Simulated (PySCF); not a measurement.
## Run report: CH₇ClSi₂, geometry relaxation

The run: geometry relaxation of CH₇ClSi₂. Method and program: PBE0-D3(BJ)/def2-SVP geometry optimisation, gas phase (PySCF 2.14.0).

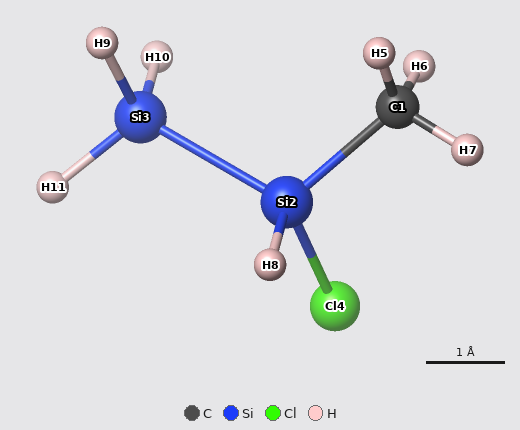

*The starting structure (ball-and-stick view, seen at a tilt; atoms are numbered from 1 in the order of the input).*

Bond lengths as drawn: Cl–Si 2.04 Å, C–H 1.06 to 1.10 Å, C–Si 1.91 Å, H–Si 1.46 to 1.49 Å and Si–Si 2.30 Å.

The input
```
{"job": {"xc": "PBE0", "basis": "def2-SVP", "d3": "d3bj", "grid": 1, "shake": 0.01, "kind": "geom"}, "charge": 0, "multiplicity": 1}
C     -1.522230    -0.832010    -0.044550
Si    -0.404280     0.711170    -0.080430
Si     1.806220     0.146420     0.232050
Cl    -0.627250     1.614320    -1.898880
H     -1.496990    -1.318810     0.900610
H     -1.265180    -1.521970    -0.815460
H     -2.570710    -0.536360    -0.225580
H     -0.915400     1.690570     0.885760
H      2.000910    -0.478290     1.570710
H      2.319630    -0.804770    -0.748810
H      2.713390     1.303890     0.208930
```

The first line tells a small driver script what to run in PySCF; the rest is the geometry in Å.

Hardware: 1 CPU thread, shared host.

Launched with:
```bash
OMP_NUM_THREADS=1 python <driver script> task.json out
```

Log
```
step   0  E = -1080.75251237  max force = 0.034982
step   1  E = -1080.75758577  max force = 0.007293
step   2  E = -1080.75793574  max force = 0.003309
step   3  E = -1080.75802880  max force = 0.000605
step   4  E = -1080.75803722  max force = 0.000466
step   5  E = -1080.75804090  max force = 0.000703
step   6  E = -1080.75803877  max force = 0.000514
step   7  E = -1080.75803882  max force = 0.000180
step   8  E = -1080.75804045  max force = 0.000135
optimisation converged
```

Trajectory as extended XYZ (Å, eV, eV/Å), 9 frames, from step=0 to step=8
```
11
Properties=species:S:1:pos:R:3:forces:R:3 step=0 energy=-29408.77381
C    -1.5222   -0.8320   -0.0445   -0.3767   1.7988  -0.3884
Si   -0.4043    0.7112   -0.0804   -0.7908  -1.0118   0.2176
Si    1.8062    0.1464    0.2321    0.3411   0.0709   0.5967
Cl   -0.6272    1.6143   -1.8989    0.0144   0.3451  -0.8227
H    -1.4970   -1.3188    0.9006    0.1732  -0.6605   1.2494
H    -1.2652   -1.5220   -0.8155    0.4573  -0.8406  -0.8681
H    -2.5707   -0.5364   -0.2256    0.1062   0.1182   0.0114
H    -0.9154    1.6906    0.8858    0.0055   0.2700   0.4722
H     2.0009   -0.4783    1.5707   -0.1314  -0.1059   0.1766
H     2.3196   -0.8048   -0.7488    0.0326  -0.4692  -0.5721
H     2.7134    1.3039    0.2089    0.1685   0.4850  -0.0727
11
Properties=species:S:1:pos:R:3:forces:R:3 step=1 energy=-29408.91186
C    -3.0286   -0.3851   -0.3128    0.0715  -0.3085   0.0681
Si   -1.8240    1.0437   -0.2838    0.0336   0.3337  -0.2888
Si    0.4185    0.4486    0.0711   -0.1190  -0.1092  -0.0719
Cl   -1.9076    2.0056   -2.1650    0.0272  -0.1852   0.3750
H    -3.0252   -0.9175    0.6591    0.0107   0.1069  -0.1831
H    -2.7671   -1.1079   -1.1080   -0.0142   0.1289   0.1443
H    -4.0493   -0.0231   -0.5042   -0.0197   0.0419   0.0001
H    -2.2235    2.0510    0.7518   -0.0366  -0.0420  -0.0822
H     0.5393   -0.2041    1.4127    0.0397   0.0047   0.0146
H     0.8468   -0.5294   -0.9777    0.0223   0.0279   0.0216
H     1.2976    1.6550    0.0228   -0.0155   0.0010   0.0021
11
Properties=species:S:1:pos:R:3:forces:R:3 step=2 energy=-29408.92138
C    -3.0204   -0.3848   -0.3098   -0.0027  -0.0829   0.0238
Si   -1.8265    1.0525   -0.2835    0.0114   0.1642  -0.1700
Si    0.4081    0.4415    0.0687   -0.0529  -0.0553  -0.0036
Cl   -1.9034    2.0023   -2.1550    0.0198  -0.0855   0.1701
H    -3.0155   -0.9093    0.6598    0.0006   0.0185  -0.0187
H    -2.7484   -1.1047   -1.0969    0.0050   0.0157   0.0148
H    -4.0423   -0.0264   -0.5067    0.0044   0.0041   0.0011
H    -2.2421    2.0588    0.7406   -0.0192  -0.0002  -0.0160
H     0.5415   -0.2102    1.4106    0.0221   0.0044  -0.0011
H     0.8408   -0.5314   -0.9810    0.0042   0.0075  -0.0015
H     1.2852    1.6486    0.0193    0.0073   0.0094   0.0011
11
Properties=species:S:1:pos:R:3:forces:R:3 step=3 energy=-29408.92392
C    -3.0135   -0.3859   -0.3064   -0.0012   0.0311   0.0011
Si   -1.8301    1.0632   -0.2849   -0.0180   0.0047  -0.0145
Si    0.3986    0.4375    0.0685    0.0046   0.0025   0.0214
Cl   -1.8956    1.9993   -2.1502    0.0082  -0.0017  -0.0089
H    -3.0079   -0.9022    0.6658   -0.0003  -0.0091   0.0296
H    -2.7299   -1.1066   -1.0867    0.0074  -0.0182  -0.0183
H    -4.0370   -0.0360   -0.5102   -0.0022  -0.0100  -0.0019
H    -2.2597    2.0718    0.7299   -0.0024   0.0039   0.0037
H     0.5441   -0.2157    1.4084    0.0048  -0.0001  -0.0036
H     0.8282   -0.5314   -0.9856   -0.0080  -0.0011  -0.0086
H     1.2797    1.6428    0.0176    0.0071  -0.0020   0.0001
11
Properties=species:S:1:pos:R:3:forces:R:3 step=4 energy=-29408.92415
C    -3.0111   -0.3862   -0.3047    0.0002   0.0203  -0.0019
Si   -1.8320    1.0668   -0.2864   -0.0125  -0.0121   0.0137
Si    0.3960    0.4382    0.0699    0.0076   0.0092   0.0124
Cl   -1.8922    1.9969   -2.1536    0.0051   0.0050  -0.0240
H    -3.0050   -0.8983    0.6702    0.0003  -0.0026   0.0136
H    -2.7227   -1.1090   -1.0819    0.0027  -0.0098  -0.0050
H    -4.0360   -0.0421   -0.5119   -0.0008  -0.0083  -0.0013
H    -2.2655    2.0770    0.7254   -0.0003   0.0032  -0.0008
H     0.5441   -0.2173    1.4082    0.0003  -0.0010  -0.0020
H     0.8204   -0.5299   -0.9874   -0.0067  -0.0011  -0.0050
H     1.2812    1.6408    0.0184    0.0041  -0.0029   0.0002
11
Properties=species:S:1:pos:R:3:forces:R:3 step=5 energy=-29408.92424
C    -3.0064   -0.3868   -0.3006    0.0009  -0.0053  -0.0037
Si   -1.8358    1.0732   -0.2901    0.0037  -0.0197   0.0362
Si    0.3912    0.4416    0.0734    0.0052   0.0109  -0.0074
Cl   -1.8842    1.9883   -2.1646   -0.0003   0.0046  -0.0241
H    -2.9998   -0.8886    0.6805    0.0002   0.0063  -0.0088
H    -2.7079   -1.1159   -1.0691   -0.0021   0.0029   0.0127
H    -4.0339   -0.0559   -0.5160    0.0002   0.0004  -0.0004
H    -2.2771    2.0887    0.7133    0.0004   0.0033  -0.0094
H     0.5417   -0.2196    1.4083   -0.0052  -0.0013   0.0013
H     0.8038   -0.5257   -0.9900   -0.0006  -0.0002   0.0030
H     1.2854    1.6376    0.0210   -0.0023  -0.0019   0.0007
11
Properties=species:S:1:pos:R:3:forces:R:3 step=6 energy=-29408.92419
C    -3.0044   -0.3874   -0.2979   -0.0004  -0.0111  -0.0020
Si   -1.8372    1.0753   -0.2925    0.0082  -0.0140   0.0264
Si    0.3894    0.4442    0.0754    0.0013   0.0057  -0.0121
Cl   -1.8796    1.9798   -2.1729   -0.0020  -0.0002  -0.0135
H    -2.9989   -0.8823    0.6868   -0.0011   0.0064  -0.0105
H    -2.7007   -1.1212   -1.0600   -0.0023   0.0052   0.0131
H    -4.0325   -0.0624   -0.5189    0.0017   0.0039  -0.0003
H    -2.2828    2.0957    0.7039    0.0004   0.0035  -0.0102
H     0.5391   -0.2193    1.4092   -0.0049  -0.0003   0.0026
H     0.7975   -0.5232   -0.9898    0.0026   0.0002   0.0054
H     1.2870    1.6375    0.0229   -0.0036   0.0007   0.0011
11
Properties=species:S:1:pos:R:3:forces:R:3 step=7 energy=-29408.92419
C    -3.0038   -0.3881   -0.2958   -0.0014  -0.0092   0.0020
Si   -1.8373    1.0749   -0.2947    0.0076  -0.0017   0.0030
Si    0.3891    0.4467    0.0769   -0.0024  -0.0017  -0.0089
Cl   -1.8761    1.9699   -2.1808   -0.0018  -0.0068   0.0013
H    -3.0007   -0.8773    0.6916   -0.0025   0.0037  -0.0043
H    -2.6975   -1.1262   -1.0523   -0.0005   0.0025   0.0064
H    -4.0315   -0.0650   -0.5214    0.0015   0.0049  -0.0010
H    -2.2859    2.1007    0.6946    0.0004   0.0036  -0.0072
H     0.5366   -0.2164    1.4111   -0.0022   0.0014   0.0025
H     0.7970   -0.5219   -0.9873    0.0043   0.0005   0.0050
H     1.2871    1.6395    0.0241   -0.0031   0.0029   0.0012
11
Properties=species:S:1:pos:R:3:forces:R:3 step=8 energy=-29408.92423
C    -3.0045   -0.3883   -0.2957   -0.0013  -0.0033   0.0026
Si   -1.8368    1.0737   -0.2949    0.0044  -0.0003  -0.0030
Si    0.3898    0.4471    0.0770   -0.0022  -0.0031  -0.0053
Cl   -1.8760    1.9673   -2.1820   -0.0010  -0.0070   0.0028
H    -3.0025   -0.8771    0.6917   -0.0029   0.0017   0.0013
H    -2.6989   -1.1270   -1.0517    0.0005  -0.0008   0.0016
H    -4.0316   -0.0636   -0.5218    0.0015   0.0033  -0.0013
H    -2.2852    2.1004    0.6934    0.0006   0.0043  -0.0058
H     0.5367   -0.2148    1.4120   -0.0010   0.0022   0.0019
H     0.7998   -0.5220   -0.9858    0.0036   0.0002   0.0036
H     1.2861    1.6410    0.0238   -0.0021   0.0029   0.0016
```

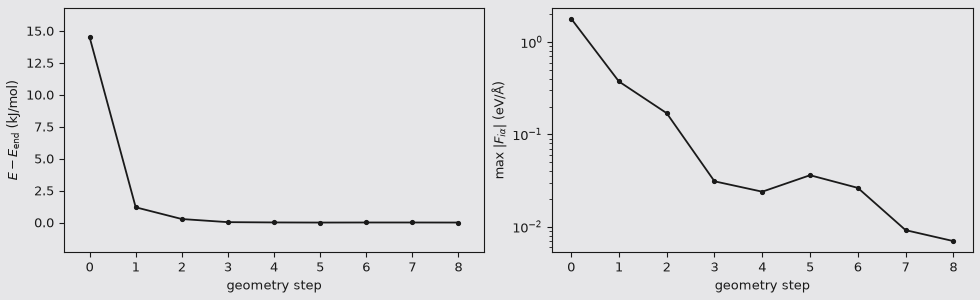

*Progress of the relaxation, step by step (steps are counted from 0).*

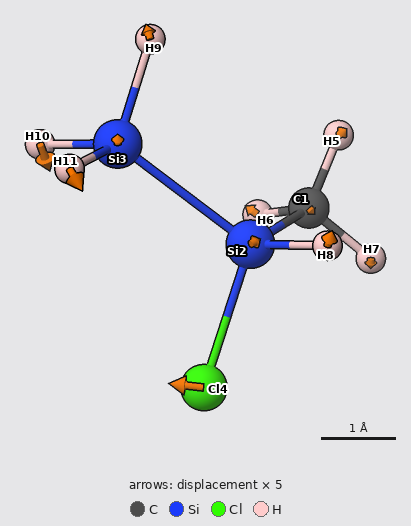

*The starting structure with the displacements as orange arrows, magnified 5 times (ball-and-stick view, seen at a tilt). The two geometries are laid on each other by the best rigid fit.*

After 8 geometry steps the energy has fallen by 14.5 kJ/mol. Largest force component: 1.8 eV/Å at the start, 0.007 eV/Å at the end. Cl4 moves most after the best rigid fit: 0.100 Å. Largest moves by element: Cl 0.100 Å, H 0.096 Å, Si 0.039 Å, C 0.026 Å. Among the contacts that change: Si2–Cl4 2.043 → 2.088 Å, Si2–Si3 2.303 → 2.343 Å, C1–H5 1.063 → 1.102 Å, Si3–H10 1.460 → 1.496 Å. Among the angles that change: Si2–Si3–H10 114.0° → 108.7°, H9–Si3–H11 105.3° → 109.0°, Si3–Si2–Cl4 109.5° → 106.0°. (Atoms are counted from 1 in the order of the input.)

Key numbers

| quantity | value |
| --- | --- |
| outcome | converged |
| total energy | −1080.758040 hartree |
| dipole moment | 1.86 D |
| point group | C1 |
| wall time | 16 s |
| peak memory | 0.44 GiB |

Hardware: one thread of AMD EPYC 9R45. The machine was shared with other jobs.
